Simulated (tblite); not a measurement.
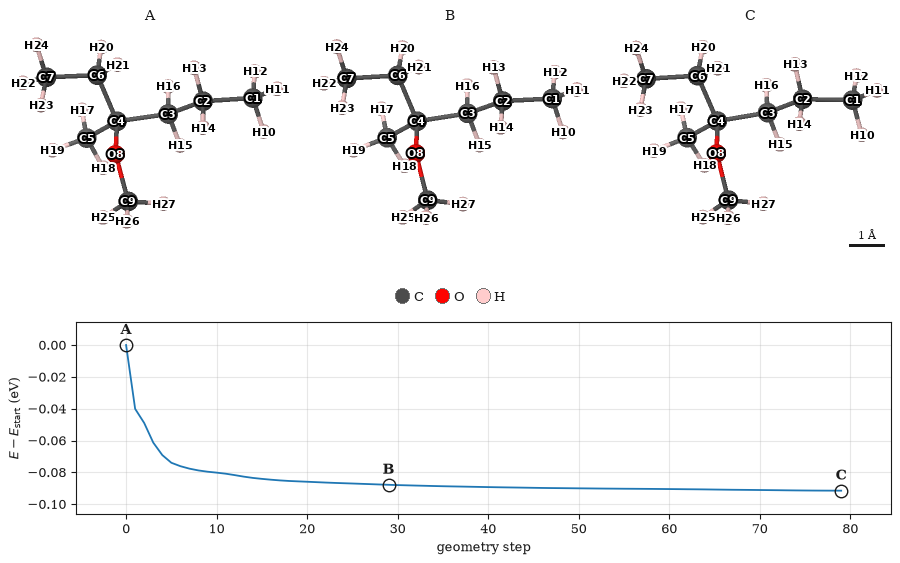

Frames of a relaxation of C8H18O, marked on the history of the run. The picture is a ball-and-stick view, seen face on.

Computed with tblite, GFN2-xTB geometry optimisation, gas phase. 

**Describe the path.**

The largest move after the best rigid fit is that of H23, 0.20 Å. By element the largest moves are H 0.20 Å, C 0.06 Å, O 0.04 Å. Near-neighbour distances that change, for instance: O8–C9 1.428 → 1.404 Å, C4–O8 1.449 → 1.427 Å, C3–C4 1.560 → 1.546 Å, C2–C3 1.515 → 1.527 Å. Bond angles that change, for instance: C4–C6–H21 109.9° → 107.2°, C7–C6–H21 106.0° → 108.3°, O8–C9–H26 107.5° → 105.5°. The energy falls by 0.092 eV in 79 geometry steps. Cost: 0.59 s on 1 thread of Intel(R) Xeon(R) 6975P-C, on a shared host. From step 0 to 29: H26 moves most (0.12 Å), energy −0.088 eV. From step 29 to 79: H13 moves most (0.12 Å), energy −0.004 eV.
